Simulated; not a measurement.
# Co(0001) / 5 layers hBN / Co(0001) under bias, part 4 of 4

How does Co(0001) / 5 layers hBN / Co(0001) conduct as the bias rises, and where does the voltage fall?

unnamed code; plane-wave DFT, PBE+D3(BJ), PAW files, collinear spin; relaxation of a short slab with its lowest layers held; PAW set soft_1 (the session's first sound run).

So far. Step 2 (Relaxing the junction's middle): The largest force component on a free atom ends at 0.028 eV/Å, under the tolerance of 0.03, after 10 steps. Step 3 (Under bias): The biased cycles converged, and the potential of a lead differs from one period to the next by at most 21 meV, within some hundredths of an eV as wanted.

**5. The sweep with antiparallel moments (continued)**

Level of this step: plane-wave DFT, PBE, PAW files, collinear spin; density and current solved under bias between two reservoirs (Landauer), middle relaxed in a short slab, bulk layers laid on; PAW set soft_1.

Open channels of the leads at 0 V, zone mean against energy, zero at the Fermi level:

| energy (eV) | channels left up | channels_left down | channels right up | channels_right down |
| --- | --- | --- | --- | --- |
| -0.288 | 0.533 | 1.23 | 1.23 | 0.533 |
| -0.252 | 0.531 | 1.26 | 1.26 | 0.531 |
| -0.216 | 0.531 | 1.29 | 1.29 | 0.531 |
| -0.180 | 0.594 | 1.26 | 1.26 | 0.594 |
| -0.144 | 0.562 | 1.27 | 1.29 | 0.562 |
| -0.108 | 0.583 | 1.28 | 1.28 | 0.583 |
| -0.072 | 0.583 | 1.24 | 1.24 | 0.583 |
| -0.036 | 0.583 | 1.30 | 1.30 | 0.583 |
| 0.000 | 0.583 | 1.28 | 1.28 | 0.583 |
| 0.036 | 0.583 | 1.32 | 1.32 | 0.583 |
| 0.072 | 0.573 | 1.28 | 1.28 | 0.573 |
| 0.108 | 0.573 | 1.31 | 1.31 | 0.573 |
| 0.144 | 0.562 | 1.31 | 1.31 | 0.562 |
| 0.180 | 0.542 | 1.26 | 1.26 | 0.542 |
| 0.216 | 0.562 | 1.22 | 1.22 | 0.562 |
| 0.252 | 0.604 | 1.24 | 1.24 | 0.604 |
| 0.288 | 0.604 | 1.20 | 1.20 | 0.604 |

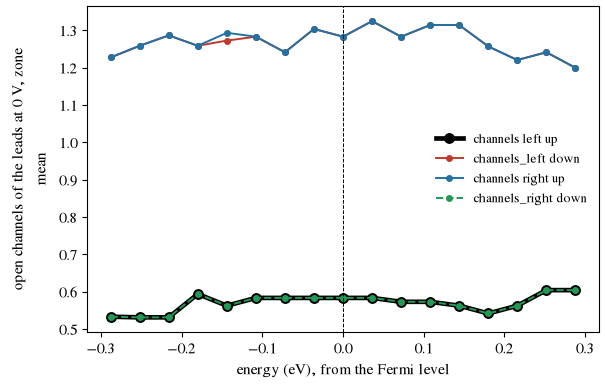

Open channels of the leads at 0 V, zone mean against energy.

Hartree potential energy less that at 0 V, planar mean against z:

| z (Å) | 0.25 V (eV) | 0.5 V (eV) | 1 V (eV) |
| --- | --- | --- | --- |
| 0 | -0.00312 | -0.00581 | -0.0147 |
| 5 | 0.112 | 0.223 | 0.448 |
| 10 | 0.122 | 0.243 | 0.487 |
| 15 | 0.122 | 0.243 | 0.487 |
| 20 | 0.122 | 0.243 | 0.487 |
| 25 | 0.122 | 0.243 | 0.487 |
| 30 | 0.122 | 0.243 | 0.486 |
| 35 | 0.0865 | 0.173 | 0.347 |
| 40 | -0.00376 | -0.00740 | -0.0139 |
| 45 | -0.0976 | -0.195 | -0.389 |
| 50 | -0.128 | -0.256 | -0.512 |
| 55 | -0.128 | -0.257 | -0.513 |
| 60 | -0.128 | -0.255 | -0.510 |
| 65 | -0.128 | -0.257 | -0.513 |
| 70 | -0.128 | -0.256 | -0.510 |
| 75 | -0.0702 | -0.140 | -0.288 |

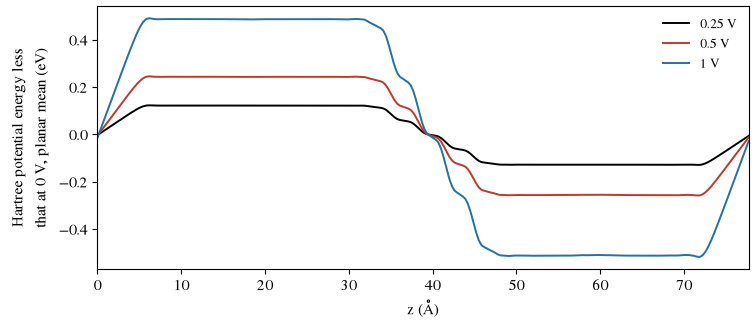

Hartree potential energy less that at 0 V, planar mean against z.

The conductance at 0 V is 5.8e8 S/m², 45 % under the 1.1e9 S/m² of the last finished run.

**6. Differences of the sweep**

This step: plane-wave DFT, PBE, PAW files, collinear spin; density and current solved under bias between two reservoirs (Landauer), differences of the sweep; PAW set soft_1.

Table of dI/dV by differences by bias:

| bias (V) | dI/dV by differences (G0 a cell) |
| --- | --- |
| 0.125 | 4.3e-7 |
| 0.375 | 4.7e-7 |
| 0.750 | 8.1e-7 |

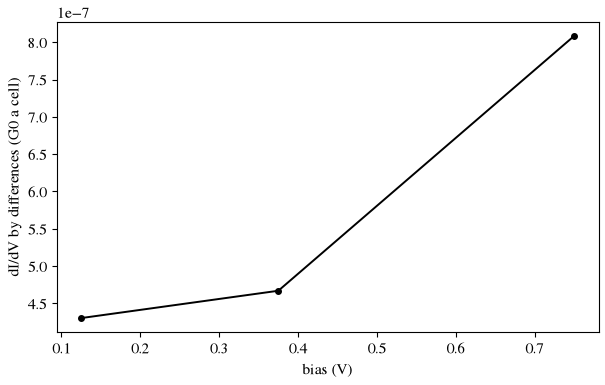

dI/dV by differences, plotted against bias.

**7. Magnetoresistance at zero bias**

This step: plane-wave DFT, PBE, PAW files, collinear spin; density and current solved under bias between two reservoirs (Landauer), middle relaxed in a short slab, bulk layers laid on; (parallel - antiparallel) / antiparallel; PAW set soft_1.

This step gave:

```yaml
parallel: 1.06e9
antiparallel: 5.83e8
tunnel_magnetoresistance: 81.26 %
```

The parallel state passes 1.81 times what the antiparallel one does.

**8. Magnetoresistance at 0.5 V**

Numbers from this step:

* parallel: 2.72e-11
* antiparallel: 1.74e-11
* tunnel magnetoresistance: 56.72 %

The parallel state passes 1.57 times what the antiparallel one does.

**9. Magnetoresistance at 1 V**

Numbers from this step:

```
parallel                 : 5.25e-11
antiparallel             : 4.87e-11
tunnel magnetoresistance : 7.800 %
```

The parallel state passes 1.08 times what the antiparallel one does.

**10. Summary of results**

```yaml
conductance_at_0_v_parallel_moments: 1.1e9 S/m²
current_density_at_0p25_v_parallel_moments: 2.58e8 A/m²
current_density_at_0p5_v_parallel_moments: 5.01e8 A/m²
current_density_at_1_v_parallel_moments: 9.66e8 A/m²
voltage_drop_at_1_v_parallel_moments: 0.998 V
tunnel_magnetoresistance_at_zero_bias: 81.3 %
tunnel_magnetoresistance_of_the_current_at_0p5_v: 56.7 %
tunnel_magnetoresistance_of_the_current_at_1_v: 7.80 %
```

What this shows: With parallel moments the junction passes 9.7e8 A/m² at 1 V and has a conductance of 1.1e9 S/m² at 0 V; the magnetoresistance at zero bias is 81 %. With 7.4e-7 G0 per surface cell the junction is in the tunnelling regime. 99.8 % of the bias falls between the cuts in the two leads at 1 V, the rest at the reservoirs. I/V changes by a factor of 0.94 from 0.25 to 1 V: the curve is close to ohmic. The program's estimate of what unresolved edges and levels may hide is 26 times the current at worst; it passes a fifth at 0.25, 0.5 and 1 V, so those currents, and ratios taken from them, are uncertain by as much. On every other k-point the current of the parallel run differs by up to 1.3 % (at 0.5 V), a sign, though no proof, that the mesh serves. On every other k-point the current of the antiparallel run differs by up to 2.6 % (at 0.25 V), a sign, though no proof, that the mesh serves. There the estimate for unresolved edges and levels reaches 9.2 times the current. The magnetoresistance goes from 81 % at zero bias to 7.8 % at the largest bias. Spin flips, magnons and disorder, which lower it in experiments, are absent. A semilocal functional makes the barrier's gap too small, which is expected to leave the current too high. One magnetic start was tried for each arrangement, and the two spins conduct in parallel without mixing. The hBN is strained by 0.056 % in plane.

Wall times in the study that this comes from, which may hold more runs than are used here (cutoff 420 eV), all on 4 threads of Intel Xeon Platinum 8488C (Sapphire Rapids), shared host:

| run | level | formula | atoms | k-mesh | runs | wall time |
| --- | --- | --- | --- | --- | --- | --- |
| relaxation of atoms | PBE+D3(BJ), spin-polarised | Co8B5N5 | 18 | 12×12×1 | 1 | 4.4 min |
| SCF and current under bias | PBE, spin-polarised | Co5BN | 35 | 9×9×1 | 2 | 27 min each |

[Logs are printed without paths, hosts, clocks, repeated set-up lines and the standing remarks that a program may print on its own settings, such as how far it seeks lower states.]

[Hosts, paths, dates, database ids (printed as entryN), source tags and the programs' standing remarks are cut or masked in the printed files.]
